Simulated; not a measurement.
# CdO (model cell, started as NiAs type): vibrational entropy S against temperature, fitted and tested on a withheld row

System: CdO (model cell, started as NiAs type), 2 Cd and 2 O in the cell, space group P6_3/mmc. Cell as run: a = 3.253, b = 3.253, c = 5.717 Å, angles 90.0, 90.0, 120.0°, 4 atoms. From the study “CdO (model cell, started as NiAs type): phonons and vibrational spectra”.

Method: DFT PBEsol, scalar-relativistic, plane waves, PAW; PAW set soft_1. Settings shared by all rows: cutoff 420 eV, 15×15×8 k-mesh, 3×3×2 q-mesh, Methfessel-Paxton occupations, smearing width 0.2 eV, PAW set soft 1. The program's warnings: eigensolver not converged and phonon interpolation lacks quadrupole term. A phonon run warned that its eigensolver left some bands unconverged in a pass. The starting cell was built on a prototype and not taken from a measurement, so the phase need not exist. These are harmonic frequencies at zero temperature: anharmonic shifts, linewidths and thermal expansion are left out.

Harmonic thermodynamic functions per atom, from the density of states. Interpolated from a 3×3×2 q mesh.

The table, with one value held back:

```
temperature (K)  vibrational entropy S (J/mol-atom/K)
              0                                  0.00
             50                                  3.27
            100                                  9.81
            200                                 21.44
            300                                 30.10
            400                                 36.71
            500                                 42.01
            600                                 46.41
            700                                 50.17
            800                                 53.44
            900                                 56.34
           1000                                     ?
```

Q: Choose a law, fit it, and give the withheld vibrational entropy S (temperature = 1000 K).

**Law.** At high temperature the harmonic entropy is S = 3R [ln(T/θ₀) + 1] + b/T², with kθ₀ the geometric mean of ħω, so S − 3R ln T is a straight line in 1/T² (3R = 24.943 J/(mol K), T in K). Only rows from 300 K up are used. In symbols, S − 3R ln T = c0 + c1 (10⁴/T²), with vibrational entropy S in J/mol-atom/K.

**Fit.** Least squares on 7 rows: the means are 0.0413953 for 10⁴/T² and -112.99 for S − 3R ln T; the sums about the means are Sxx = 0.00744136 and Sxy = 0.0876855. So c1 = Sxy/Sxx = 11.7835 and c0 = -112.99 − c1 × 0.0413953 = -113.478.

```
temperature (K)    10⁴/T²  S − 3R ln T  computed     fit  computed − fit
            300   0.11111    -112.1717     30.10  30.103          -0.003
            400    0.0625    -112.7375     36.71  36.706           0.004
            500      0.04    -113.0035     42.01  42.007           0.003
            600  0.027778    -113.1512     46.41  46.410           0.000
            700  0.020408    -113.2362     50.17  50.169           0.001
            800  0.015625    -113.2969     53.44  53.443          -0.003
            900  0.012346    -113.3349     56.34  56.342          -0.002
```

The intercept is 3R (1 − ln θ₀), so θ₀ = exp(1 − c0/3R) = 257 K, or 179 cm⁻¹.

**Prediction.** At temperature = 1000 K, 10⁴/T² = 0.01, the fit gives S − 3R ln T = -113.3602, so the law predicts 58.943 J/mol-atom/K. The computed value is 58.93 J/mol-atom/K, 0.013 below the prediction (under 0.1 % of it). The row lies beyond the fitted rows, so this is an extrapolation.

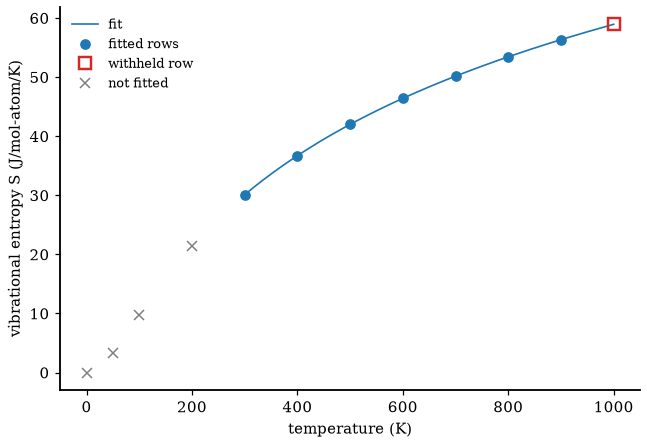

The rows, the fitted law and the withheld row.

The run (DFPT phonons, PBEsol, CdO, 4 atoms, k-mesh 15×15×8, cutoff 420 eV, q-mesh 3×3×2) took 12 min on 4 threads of Arm Neoverse V1, shared host.

[Logs are printed without paths, hosts, clocks, repeated set-up lines and the standing remarks that a program may print on its own settings, such as how far it seeks lower states.]

[Hosts, paths, dates, database ids (printed as entryN), source tags and the programs' standing remarks are cut or masked in the printed files.]
